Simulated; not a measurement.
# Electronic density of states of glassy 85SiO₂-15Na₂O (mol %)

Glassy 85SiO₂-15Na₂O (mol %). The cell has 141 atoms. It was melted and quenched with a classical force field, then relaxed with the functional used here. Calculated with the RPBE functional (a plane-wave cutoff of 420 eV and the Γ point alone). The curves show what each element contributes.

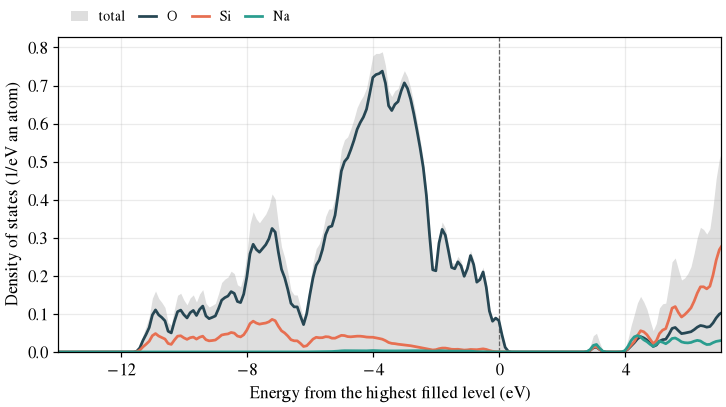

Filled and empty levels are 3.1 eV apart. Only the Γ point was run; other k-points may narrow this a little. The uppermost 1.5 eV of filled states are almost all O p. Above the gap the curves fall short of the total, since atomic orbitals describe the empty states only in part. The lone peak at 3.1 eV is a single level: the Γ point catches only the bottom of that band, and more k-points would fill the empty stretch above it. RPBE as a rule gives too small a gap. This cell is one sample of the disorder; single levels at the edges of the gap, and with them its width, differ from sample to sample.

The run (SCF and DOS, RPBE, Na14Si40O87, 141 atoms, k-mesh 1×1×1, cutoff 420 eV) took 37 s on 4 threads of Intel Xeon Platinum 8259CL at 2.50GHz (Skylake/Cascade Lake), shared host.
